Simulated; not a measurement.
# Band-structure calculation of GeP$_{4}$

System: GeP$_{4}$ (P6/mmm, 5 atoms in the cell).
Method: DFT PBE, scalar-relativistic, plane waves, PAW, no spin polarisation.

The structure was made by a generator, so it may or may not be a known phase. Figures and captions count atoms from 1; the log counts them from 0 in places.

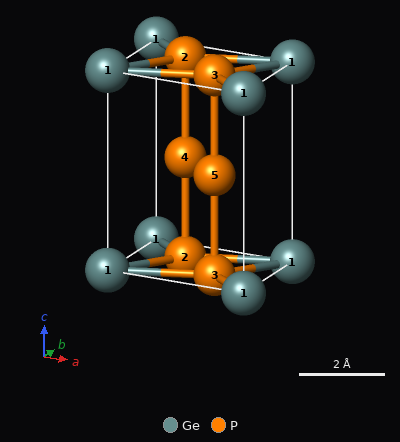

Fig. 1: The input geometry (ball-and-stick view of the cell of the calculation, seen slightly off an axis; atoms are numbered from 1 in the order of the input).

The input:
```yaml
crystal:
  lattice:
    - [4.5369044449, 0.0, 0.0]
    - [-2.2684522224, 3.9290745038, 0.0]
    - [0.0, 0.0, 4.7989280814]
  atoms:
    - { symbol: Ge, position: [0.0, 0.0, 0.0] }
    - { symbol: P, position: [0.3333333333, 0.6666666667, 0.0] }
    - { symbol: P, position: [0.6666666667, 0.3333333333, 0.0] }
    - { symbol: P, position: [0.3333333333, 0.6666666667, 0.5] }
    - { symbol: P, position: [0.6666666667, 0.3333333333, 0.5] }
basis:
  ecutwfc: 420
kpoints:
  mp_grid: { grid: [12, 12, 8] }
  band_path:
    path:
      - [[0.0, 0.0, 0.0], [0.5, 0.0, 0.0], [0.33333333, 0.33333333, 0.0], [0.0, 0.0, 0.0], [0.0, 0.0, 0.5], [0.5, 0.0, 0.5], [0.33333333, 0.33333333, 0.5], [0.0, 0.0, 0.5]]
      - [[0.5, 0.0, 0.5], [0.5, 0.0, 0.0]]
      - [[0.33333333, 0.33333333, 0.5], [0.33333333, 0.33333333, 0.0]]
    npoints: 14
hamiltonian:
  xc: pbe
scf:
  occupations: { method: gaussian, width: 0.1 }
  n_extra_bands: 12
output:
  forces: true
  stress: true
  eigenvalues: true
  populations: true
  dos: { projected: true, de: 0.02, nscf_kmesh: { grid: [15, 15, 10] } }
  bader: true
  write_density: true
  write_potential: true
  elf: true
  volumetric_format: npy
```

Command:
```bash
dft run input.yaml --threads 1 --pin off --max-ram 2560MiB --backend cpu --events-out ev --progress --plain --runs-dir out
```

The program's output:
```
scf.n_extra_bands = 12 over 17 filled bands (N_el = 34.0): the run solves 29 bands
Engine: dft, aarch64-unknown-linux-gnu
Pseudopotentials: kind: paw
Pseudopotential: Ge, paw, valence charge 14, recommended cutoff 420 eV (normal), Ge.paw
Pseudopotential: P, paw, valence charge 5, recommended cutoff 420 eV (normal), P.paw
Functional definition: PBE
  parameter kappa = 0.804
  parameter beta = 0.06672455060314922
  exchange = pbe_x(kappa = kappa, mu = beta*pi^2/3)
  correlation = pbe_c(beta = beta)
Crystal: 5 atoms, lattice volume = 85.545 Å³
Basis set: ecut = 420 eV, 1667 PW (Γ), exchange–correlation on 64×64×72 points (8 copies of the dense FFT grid, shifted against one another)
Bands: 29, of which v1, the nominal top of the filled ones, is band 17 counted from 1 (16 counted from 0)
Symmetry: 24 space group operations
Space group: P6/mmm (ITA 191), of the structure as read, at distance tolerance 4.4e-5 Å
k-points: 95 of 1152
Non-local potential: Ge, projectors of the file, l = 0: 2, l = 1: 2, l = 2: 3, l = 3: 1
Non-local potential: P, projectors of the file, l = 0: 2, l = 1: 2, l = 2: 2
PAW form: soft (Blöchl's): semilocal exchange-correlation on the pseudo side does not see the compensation charge
PAW one-centre angular grid: Ge, 590 points (default); XC on 64 Gauss nodes
PAW one-centre angular grid: P, 110 points (default); XC on 64 Gauss nodes
Initial density: superposition of atomic densities (neutral atoms: chi_scale 0, normalization atom), corrected by the library's trained network
Initial wavefunctions: pseudopotential atomic-orbital guess
Functional: x = pbe(κ = 0.804, μ = 0.2195149727645171), c = pbe(β = 0.06672455060314922)
SCF iter   1: F=—  HF=-7315.199255 eV  |F-HF|=—  |Δ(HF+E_count)|=         —  Δρ=3.93e-3  dr2=4.85e-2  ethr=1.77e-3  ⟨swp⟩=6.9  Hψ=15348  notcnv=0  defer=101
preconditioner: auto → Kerker (q_TF=auto, 2.339 Å⁻¹)  [metal: Δε(μ)=0.019 eV  Ē_g=11.061 eV  σ=0.100 eV  W_gap=0.11  n_scr=20 (ndim 8)  ℏωp=19.7 eV  f_vac=0.000  D(μ)=1.98/eV (n_scr^D=8)]
SCF iter   2: F=—  HF=-7315.191861 eV  |F-HF|=—  |Δ(HF+E_count)|=   7.39e-3  Δρ=2.03e-3  dr2=1.17e-2  ethr=1.43e-4  ⟨swp⟩=1.3  Hψ=3546  notcnv=0  defer=149
SCF iter   3: F=—  HF=-7315.189511 eV  |F-HF|=—  |Δ(HF+E_count)|=   2.35e-3  Δρ=5.40e-4  dr2=5.20e-4  ethr=3.43e-5  ⟨swp⟩=2.8  Hψ=3914  notcnv=0  defer=149
SCF iter   4: F=—  HF=-7315.189350 eV  |F-HF|=—  |Δ(HF+E_count)|=   1.61e-4  Δρ=2.94e-4  dr2=1.36e-4  ethr=1.53e-6  ⟨swp⟩=2.3  Hψ=3781  notcnv=0  defer=149
SCF iter   5: F=—  HF=-7315.189277 eV  |F-HF|=—  |Δ(HF+E_count)|=   7.30e-5  Δρ=1.23e-4  dr2=2.50e-5  ethr=3.99e-7  ⟨swp⟩=2.0  Hψ=3909  notcnv=0  defer=149
SCF iter   6: F=—  HF=-7315.189258 eV  |F-HF|=—  |Δ(HF+E_count)|=   1.84e-5  Δρ=4.23e-5  dr2=1.84e-6  ethr=7.36e-8  ⟨swp⟩=2.2  Hψ=3907  notcnv=0  defer=150
SCF iter   7: F=—  HF=-7315.189259 eV  |F-HF|=—  |Δ(HF+E_count)|=   3.49e-7  Δρ=1.09e-5  dr2=1.04e-7  ethr=5.41e-9  ⟨swp⟩=2.0  Hψ=3937  notcnv=0  defer=150
SCF iter   8: F=-7315.189259 eV  HF=-7315.189259 eV  |F-HF|=3.00e-11  |Δ(HF+E_count)|=   7.21e-8  Δρ=2.80e-6  dr2=5.55e-9  ethr=2.94e-10  ⟨swp⟩=15.7  Hψ=20260  notcnv=0
SCF 1 converged in 8 iterations: F = -7315.189259 eV  dr2 = 5.55e-9
  greatest PAW one-centre occupation: 0.998 electrons in one spin orbital (limit 2), on the Ge atom at site 0 (counted from 0), in its partial waves of l = 2
NSCF: frozen V_eff on 129 k-points
NSCF: frozen V_eff on 162 k-points
SCF converged after 8 iterations
Free energy (F): -7315.189259 eV
Harris-Foulkes:  -7315.189259 eV  (|F-HF|=3.00e-11)
Internal energy: -7315.179577 eV  (E = F + TS)
E sigma→0 (E₀):  -7315.184418 eV
Entropy (-TS):   -0.009682 eV (-1.936 meV/atom)
Fermi energy:    9.576931 eV
--- Per-component energies (eV) ---
  E_band       = -74.796393
  E_kinetic    = 389.406491
  E_local      = -2801.989725  (includes V_loc(G=0)·N_el)
  E_nonlocal   = 549.381357
  E_hartree    = 1215.781844
  E_xc         = -320.716560
  E_vxc        = -306.915112  (∫ρ·V_xc dr)
  E_paw        = -4293.233613  (= ΣΔE_a)
  E_vpaw       = -336.245047  (= ΣTr[D̂ρ^β])
  E_aug_tail   = 0.000324  (compensation charges beyond the density's cutoff)
  E_ewald      = -2053.809696
  E_smearing   = -0.009682  (= −TS)
  E_closure    = 0.000000  (closes the sum)
  Σ components = -7315.189259   (vs F -7315.189259, Δ=0.00e0)
--- Forces (eV/Å), atoms counted from 1 ---
  atom   1  Ge    -0.00000000     0.00000000     0.00000000
  atom   2  P      0.00000000     0.00000000     0.00000000
  atom   3  P     -0.00000000    -0.00000000     0.00000000
  atom   4  P     -0.00000000    -0.00000000     0.00000000
  atom   5  P      0.00000000     0.00000000     0.00000000
  max |Σ_I F_I| component: 9.25e-17 eV/Å
--- Stress (GPa, compression-positive) ---
        0.015973      -0.000000      -0.000000
       -0.000000       0.015973       0.000000
       -0.000000       0.000000      -0.004174
  P = ⅓ Tr σ = 0.0093 GPa (0.093 kbar)
--- Band table (eV; the first three rows and the last of 95) ---
  k-point 0: bands = ["-15.2437", "-15.2370", "-15.2370", "-15.2264", "-15.2264", "-5.9575", "-1.0324", "-0.2139", "1.7915", "3.8974", "3.8974", "4.5021", "5.5035", "5.5319", "5.5319", "5.7535", "7.6165", "7.6165", "11.0167", "11.0167", "11.6470", "13.5170", "13.5170", "15.9106", "15.9106", "16.3921", "16.4926", "18.3303", "18.3303"]
  k-point 1: bands = ["-15.2436", "-15.2370", "-15.2370", "-15.2264", "-15.2264", "-5.8738", "-1.5507", "-0.1208", "2.4381", "3.9768", "3.9768", "4.2871", "4.5754", "5.5768", "5.5768", "7.1261", "7.3476", "7.3476", "10.7478", "10.7478", "11.3851", "13.9742", "13.9742", "14.7972", "16.3846", "16.3846", "16.9904", "18.3416", "18.3687"]
  k-point 2: bands = ["-15.2435", "-15.2370", "-15.2370", "-15.2264", "-15.2264", "-5.6315", "-2.4692", "0.1575", "3.1188", "3.5835", "4.2093", "4.2093", "4.9449", "5.6939", "5.6939", "6.7307", "6.7307", "8.7622", "10.1939", "10.1939", "10.8220", "12.6074", "15.1585", "15.1585", "16.4363", "17.5375", "17.5375", "18.2104", "18.4868"]
  k-point 94: bands = ["-15.2392", "-15.2357", "-15.2357", "-15.2273", "-15.2273", "-2.6060", "-2.6060", "-1.8275", "-1.8275", "-0.4383", "3.7919", "6.9378", "6.9378", "7.7193", "8.6657", "8.6657", "10.1292", "10.1292", "10.2770", "10.3107", "10.3107", "13.2174", "14.0501", "15.6743", "15.6743", "15.9325", "16.6622", "18.9785", "19.1686"]
--- Löwdin populations: 5 sites ---
  site symbol       q [e]
     0     Ge     14.0544
     1      P      4.8295
     2      P      4.8295
     3      P      4.9371
     4      P      4.9371
  spilling = 0.012133 (of n_electrons = 34.000000)
--- Bader charges: 5 sites ---
  site symbol  charge [e]  shift [e]
     0     Ge      0.4045     0.0003
     1      P     -0.1757     0.0001
     2      P     -0.1757     0.0001
     3      P     -0.0265     0.0000
     4      P     -0.0265     0.0000
  estimated error of the sums over rays = 5.5e-4 e
```

File bader_charges.tsv:
```
# site	symbol	x_ang	y_ang	z_ang	partial_charge_e	electrons	volume_ang3	relative_density_drop	shared_charge_e	partial_wave_shift_e
# quadrature_error_electrons = 5.5e-4
0	Ge	0.0000	0.0000	0.0000	0.40450	31.59550	18.28	-	0.40450	0.00026
1	P	0.0000	2.6194	0.0000	-0.17570	15.17570	15.14	-	-0.17570	0.00010
2	P	2.2685	1.3097	0.0000	-0.17570	15.17570	15.14	-	-0.17570	0.00010
3	P	0.0000	2.6194	2.3995	-0.02655	15.02655	18.49	-	-0.02655	0.00003
4	P	2.2685	1.3097	2.3995	-0.02655	15.02655	18.49	-	-0.02655	0.00003
```

File populations.tsv:
```
# site	symbol	l	j	q
# orbitals = lowdin
# n_electrons = 34.000000
# spilling = 0.012133
0	Ge	0_4S	-	1.709280
0	Ge	1_4P	-	2.346833
0	Ge	2_3D	-	9.998288
1	P	0_3S	-	1.636256
1	P	1_3P	-	3.193225
2	P	0_3S	-	1.636256
2	P	1_3P	-	3.193225
3	P	0_3S	-	1.725350
3	P	1_3P	-	3.211702
4	P	0_3S	-	1.725350
4	P	1_3P	-	3.211702
```

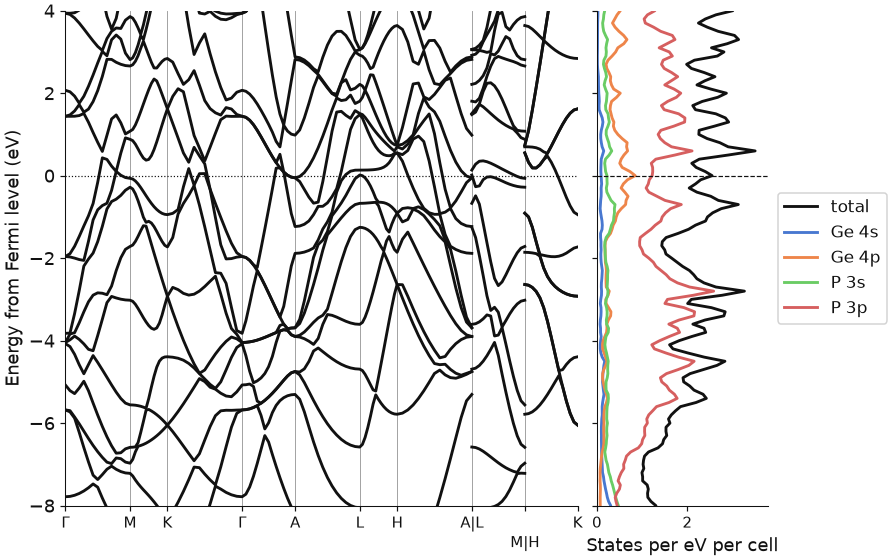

Fig. 2: Band structure along Γ–M–K–Γ–A–L–H–A|L–M|H–K and density of states (projected on Löwdin-orthogonalised atomic shells), with energies from the Fermi level. Bands cross the Fermi level: a metal at this level of theory.

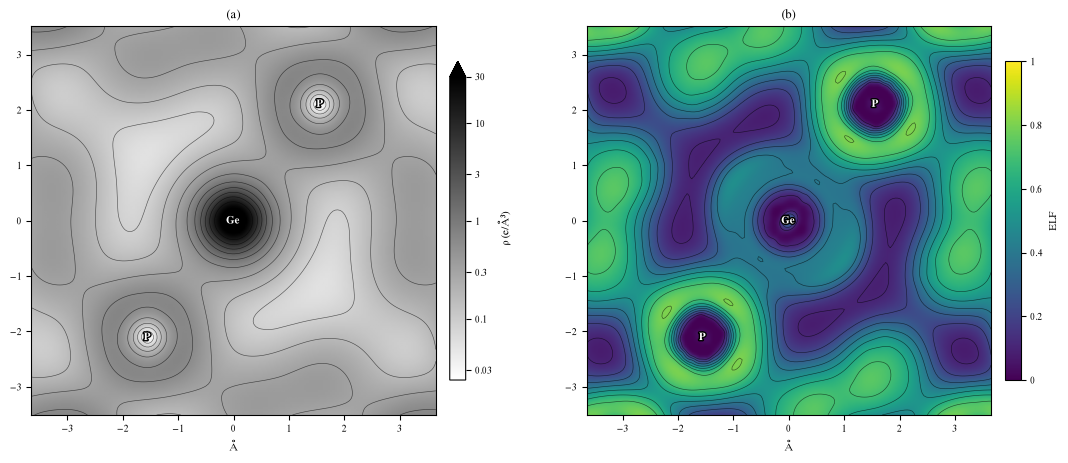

Fig. 3: (a) valence charge density (pseudo); (b) electron localisation function on the (111) plane of the conventional cell. Ge–P (2.62 Å): ρ is about 0.34 e/Å³ halfway; the ELF is about 0.50 at the midpoint. Away from the nuclei the density in this plane falls to 0.05 e/Å³ at its lowest. Core electrons are frozen (PAW), so the fields are smoothed inside the atomic spheres.

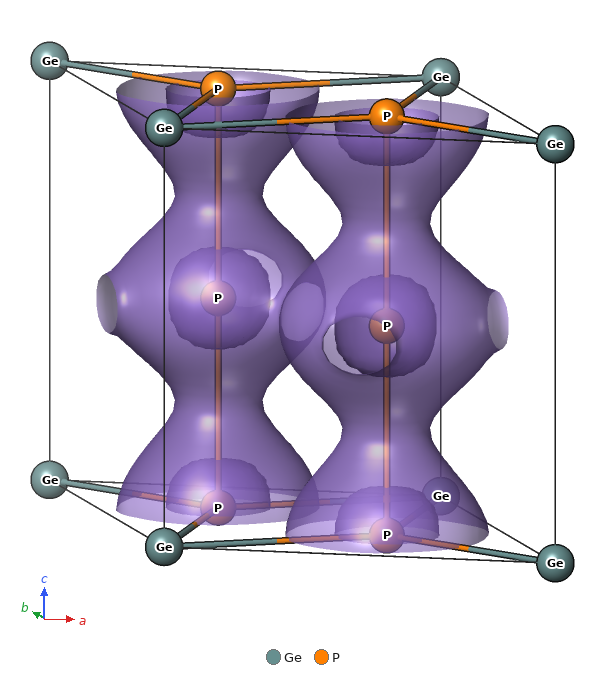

Fig. 4: Isosurface of the ELF at 0.6 (purple), seen slightly off an axis. Core shells and regions of very low density are left out. Sticks mark near contacts. The outline is the cell set on symmetry axes. The ELF exceeds this value in one network that runs through the whole crystal, counted in one cell of 5 atoms. Ge–P (2.62 Å): the ELF is about 0.50 at the midpoint.

Results in brief:

| quantity | value |
| --- | --- |
| outcome | converged |
| space group (tolerance 0.01 Å) | P6/mmm (191) |
| electrons treated | 34 |
| free energy | −7315.1893 eV |
| Fermi energy | 9.577 eV |
| gap on the k-point mesh | none (metallic) |
| pressure | 0.01 GPa |
| largest force (length of the vector) | under 0.001 eV/Å |
| hardware | 1 thread of Arm Neoverse V2, 24 GiB of memory available, shared host |
| wall time | 54 s |
| peak memory | 0.5 GiB |
